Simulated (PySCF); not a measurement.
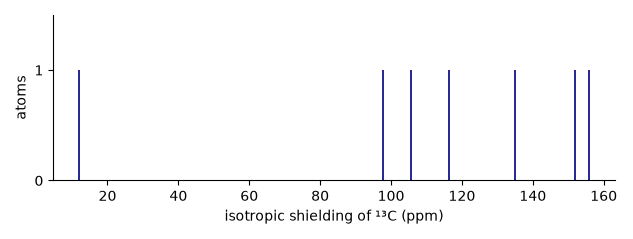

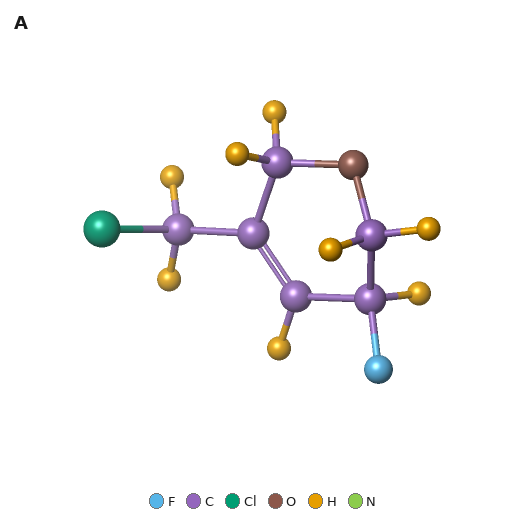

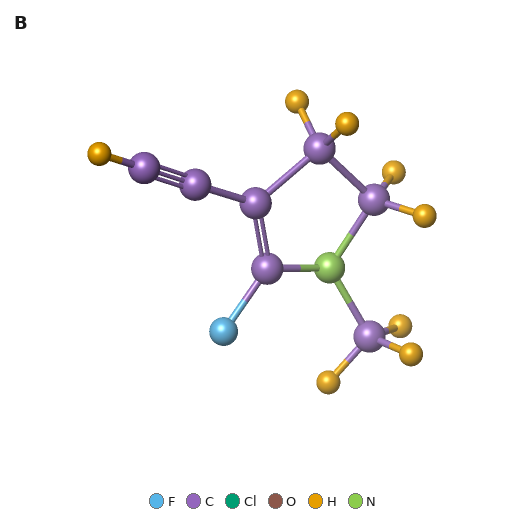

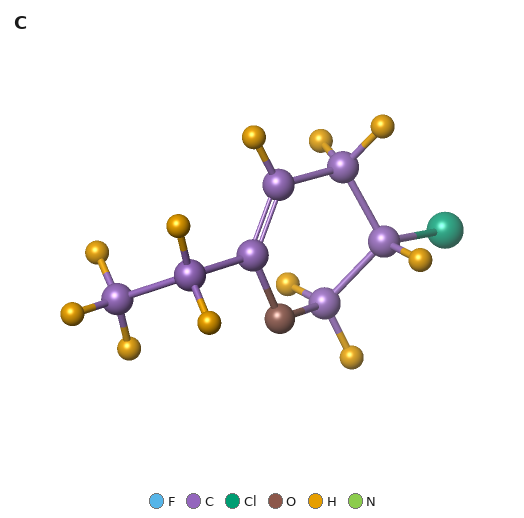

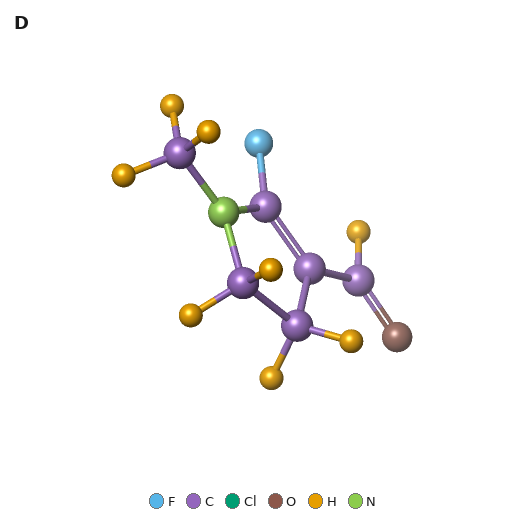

The sticks are computed shieldings of one of the molecules, for one fixed geometry (GFN2-xTB) with near-equal lines merged to their mean. Low shielding means a high chemical shift. Method: GIAO PBE0/pcSseg-1 NMR shielding, non-relativistic, gas phase (PySCF 2.14.0).

**Which molecule gives this pattern?**

B, `C#CC1=C(F)N(C)CC1`. Its 7 C atoms give lines at 11.9, 97.8, 105.7, 116.5, 134.9, 151.8, 155.9 ppm.

Time and hardware: 4 timed runs behind this (PBE0/pcSseg-1 NMR shielding; inputs of 17 to 20 atoms) took 27 to 40 s of wall time each, on one thread of Arm Neoverse V2. The hosts were shared with other jobs, which can slow a run.
